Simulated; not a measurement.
**Run report: LuSeI, single-point calculation**

LuSeI (slab, 3 atoms in the cell), computed with DFT, PBE, dispersion d3bj, plane waves, PAW, no spin polarisation.

The run did not end well.

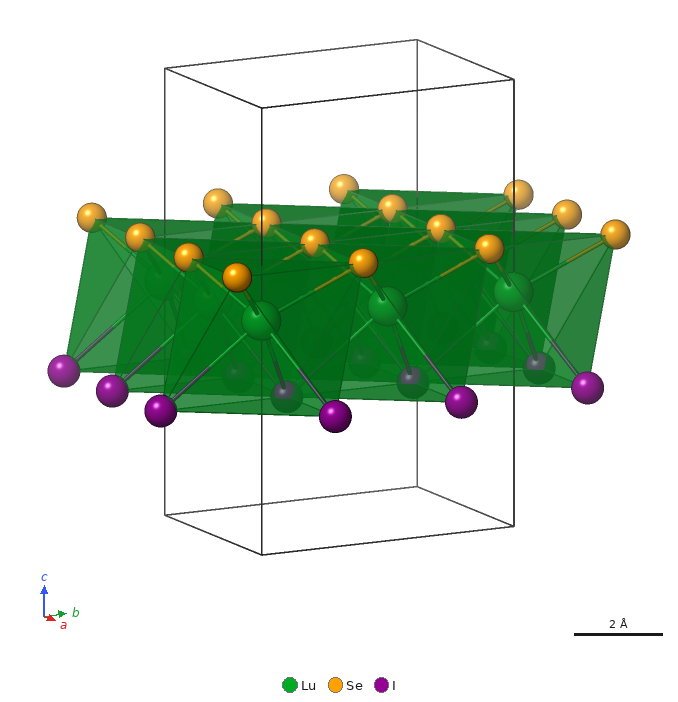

The structure as given in the input (polyhedral view of the 2 × 2 repeat of the cell, with the vacuum cut short, seen slightly off an axis; polyhedra are completed across the faces of the cell).

The input:
```yaml
crystal:
  lattice:
    - [4.3024253455, 0.0, 0.0]
    - [-2.1512126728, 3.5485806163, 0.0]
    - [0.0, 0.0, 32.0]
  atoms:
    - { symbol: Lu, position: [-0.0017565097, -0.0035130195, 0.5078844367] }
    - { symbol: Se, position: [0.337481177, 0.674962354, 0.5469600024] }
    - { symbol: I, position: [0.6642753327, 0.3285506655, 0.4451555609] }
  periodic: [true, true, false]
basis:
  ecutwfc: 420
kpoints:
  mp_grid: { grid: [6, 6, 1] }
hamiltonian:
  xc: pbe
  dispersion: d3bj
scf:
  occupations: { method: gaussian, width: 0.02 }
  max_iter: 1
output:
  forces: true
  eigenvalues: true
  stress: true
```

Run as:
```bash
dft run input.yaml --threads 2 --pin off --max-ram 5632MiB --backend cpu --events-out ev --progress --plain --runs-dir out
```

What the program printed:
```
Engine: dft, aarch64-unknown-linux-gnu
Pseudopotentials: kind: paw
Pseudopotential: Lu, paw, valence charge 25, recommended cutoff 420 eV (normal), Lu.paw
Pseudopotential: Se, paw, valence charge 16, recommended cutoff 420 eV (normal), Se.paw
Pseudopotential: I, paw, valence charge 17, recommended cutoff 420 eV (normal), I.paw
Functional definition: PBE
  parameter kappa = 0.804
  parameter beta = 0.06672455060314922
  exchange = pbe_x(kappa = kappa, mu = beta*pi^2/3)
  correlation = pbe_c(beta = beta)
Crystal: 3 atoms, lattice volume = 488.560 Å³
Basis set: ecut = 420 eV, 9471 PW (Γ), exchange–correlation on 60×60×432 points (8 copies of the dense FFT grid, shifted against one another)
Bands: 35, of which v1, the nominal top of the filled ones, is band 29 counted from 1 (28 counted from 0)
Symmetry: 2 space group operations
Space group: Cm (ITA 8), of the structure as read, at distance tolerance 7.9e-5 Å
k-points: 13 of 36 (time reversal used)
Non-local potential: Lu, projectors of the file, l = 0: 3, l = 1: 2, l = 2: 2, l = 3: 3
Non-local potential: Se, projectors of the file, l = 0: 2, l = 1: 2, l = 2: 3, l = 3: 1
Non-local potential: I, projectors of the file, l = 0: 2, l = 1: 2, l = 2: 2, l = 3: 2
PAW form: soft (Blöchl's): semilocal exchange-correlation on the pseudo side does not see the compensation charge
PAW one-centre angular grid: Lu, 590 points (default); XC on 64 Gauss nodes
PAW one-centre angular grid: Se, 590 points (default); XC on 64 Gauss nodes
PAW one-centre angular grid: I, 590 points (default); XC on 64 Gauss nodes
Initial density: superposition of atomic densities (neutral atoms: chi_scale 0, normalization atom), corrected by the library's trained network
Initial wavefunctions: pseudopotential atomic-orbital guess
Functional: x = pbe(κ = 0.804, μ = 0.2195149727645171), c = pbe(β = 0.06672455060314922)
SCF iter   1: F=—  HF=-27719.765699 eV  |F-HF|=—  |Δ(HF+E_count)|=         —  Δρ=7.73e-4  dr2=1.87e-2  ethr=1.77e-3  ⟨swp⟩=11.2  Hψ=6724  notcnv=0
preconditioner: auto → Resta (q_TF=auto, 1.913 Å⁻¹)  ε∞=2.1  [insulator: Δε(μ)=2.892 eV  Ē_g=8.905 eV  σ=0.020 eV  W_gap=1.00  n_scr=68 (ndim 8)  ℏωp=9.2 eV  f_vac=0.785  D(μ)=0.00/eV (n_scr^D=0)  ε∞_Penn≈2.1  vacuum switching on, ρ_ref=5.8e-3 e/Å³]
Error: did not converge after 1 iterations: dr2 = 1.87e-2 (threshold 1.00e-7), under the density mixer `msr1`, which `scf.mixing.algorithm: auto` chose by the deck's other keys (type `scf.mixing.algorithm: msr1` to keep it); raise `scf.max_iter`, which need not help a stalled SCF, or adjust the mixing (`scf.mixing`) or, under a smearing, its width (`scf.occupations.width`, in either direction: another width is another result); this SCF holds its density and magnetisation to the symmetry operations that it keeps, and cannot end on a state that breaks one of them: if the state sought breaks one, re-run with `crystal.symmetry.detect: false`, without `crystal.symmetry.time_reversal: true`, on a non-collinear deck whose state breaks time reversal, with `crystal.symmetry.time_reversal: false` beside it (there exact exchange or a DFT+U term alone can polarise the run; a magnetic state wants starting moments), where the deck allows it (that run may end on another state, and need not converge either); this run sums exchange and correlation on more points than the dense box has (`basis.xc_grid`), where a deck that converges on the dense box may not converge: try another level (where the key is left out runs that use forces, runs that use the stress, dielectric runs by a finite field, finite-displacement phonons, runs of phonons.displacement_patterns under a GGA or a meta-GGA, phonons by method: dfpt, dielectric runs by the response, runs on support functions, runs on PAW files under a meta-GGA or a hybrid on one, runs at kind: all_electron or under a hybrid on a GGA, runs under a text's formulas of a gradient, and runs on PAW files that evaluate rPW86 or Becke's exchange or LYP's correlation can take a finer level, which can go by the root key accuracy; a number is taken as typed), or, where it is served, `1`, the dense box, on which forces and the stress change with where the atoms sit on the grid; a lower level also moves a field's Born charges, by the response (dielectric, § Limitations, in the input reference) or by a finite field; under a meta-GGA, try another mixer (`scf.mixing.algorithm: anderson` or `broyden`); mind that the stability of the state on which such a run converges can go unchecked at the default of `scf.lower_state_search`; see `basis.xc_grid`, Limitations — the other mixer that `auto` picks from is left to try (`scf.mixing.algorithm: broyden`); it can need more iterations, either can converge an SCF that the other leaves open, and the two can end on different states; the input reference at `scf.mixing.algorithm` says more, and from which start to try it
```

What the run reported:

```tsv
quantity	value
outcome	not converged
hardware	2 threads of Arm Neoverse N1, 24 GiB of memory available, shared host
wall time	9.2 s (CPU time 18 s)
peak memory	0.65 GiB
```

This input holds a deliberate fault: too few SCF iterations. The cap is below what the field needs. The run did not converge: “did not converge after 1 iterations: dr2 = 1.87e-2 (threshold 1.00e-7), under the density mixer `msr1`, which `scf.mixing.algorithm: auto` chose by the deck's other keys (type `scf.mixing.algorithm: msr1` to keep it) …” Its last values are not results.
